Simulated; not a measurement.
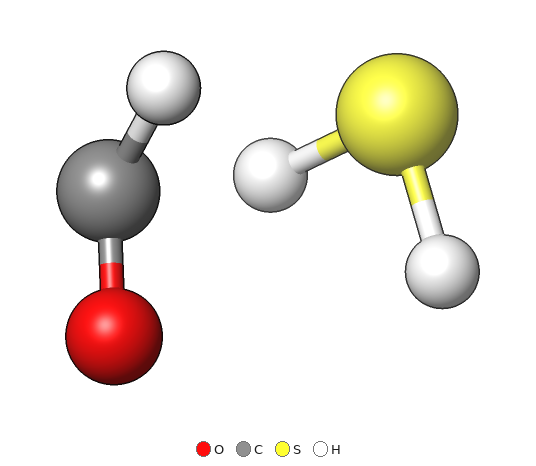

Simulated data, not a measurement (program: the program).

Ball-and-stick drawing of a structure.

The species is neutral and a spin doublet.

Which formula does it have?

CH₃OS, 6 atoms: 1 carbon, 3 hydrogen, 1 oxygen and 1 sulfur. Judged by distances it falls into 2 fragments: CHO, H2S.

Count the bonded pairs by element.

2 S–H, 1 C–O, 1 C–H. Sticks follow a distance rule.

The run behind this (6 atoms in its input) took 18 s of wall time on 2 threads of Intel Xeon 6975P-C. The host was shared with other jobs. The program was a development build.
